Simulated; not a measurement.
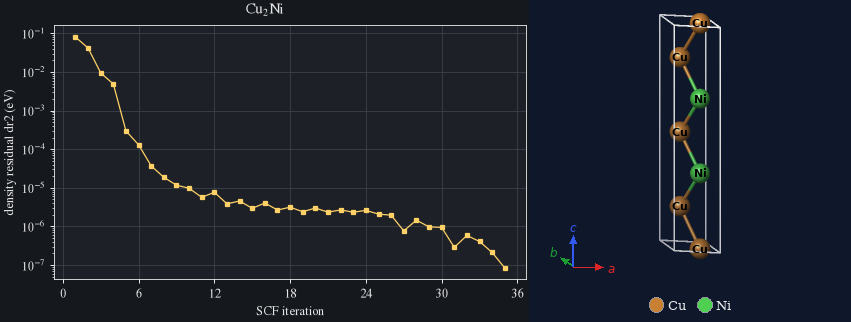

Beside the plot: the structure in its conventional cell.

The plot shows the SCF iterations of a calculation: density residual dr2. The starting density is a sum of atomic densities corrected by a trained network.

Cu2Ni (6 atoms in the cell), run with an electronic-structure code.

```
crystal:
  lattice:
    - [2.523179797, 0.0, 0.0]
    - [-1.2615898985, 2.1851378026, 0.0]
    - [0.0, 0.0, 12.5531938]
  atoms:
    - { symbol: Cu, position: [0.3333333333, 0.6666666667, 0.830284] }
    - { symbol: Cu, position: [0.3333333333, 0.6666666667, 0.169716] }
    - { symbol: Cu, position: [0.3333333333, 0.6666666667, 0.5] }
    - { symbol: Cu, position: [0.6666666667, 0.3333333333, 0.0] }
    - { symbol: Ni, position: [0.6666666667, 0.3333333333, 0.334525] }
    - { symbol: Ni, position: [0.6666666667, 0.3333333333, 0.665475] }
basis:
  ecutwfc: 420
kpoints:
  mp_grid: { grid: [18, 18, 4], shift: [0.5, 0.5, 0.5] }
hamiltonian:
  xc: pbe
scf:
  occupations: { method: gaussian, width: 0.1 }
  mixing: { algorithm: anderson, beta: 0.3, ndim: 2 }
output:
  forces: true
  eigenvalues: true
  stress: true
```

Command:
```bash
dft run input.yaml --threads 4 --pin off --max-ram 8192MiB --backend cpu --events-out ev --progress --plain --runs-dir out
```

Was self-consistency reached?

The run converged; it took 35 iterations. The residual lingers near 2.8 × 10⁻⁶ from about step 11 to 26 before it falls again.

Timing: the run behind this (6 atoms in its input) took 59 s on 4 threads of Intel Xeon Platinum 8259CL (Skylake/Cascade Lake), with a peak memory of 0.9 GiB. The host was shared, and the program was a development build.
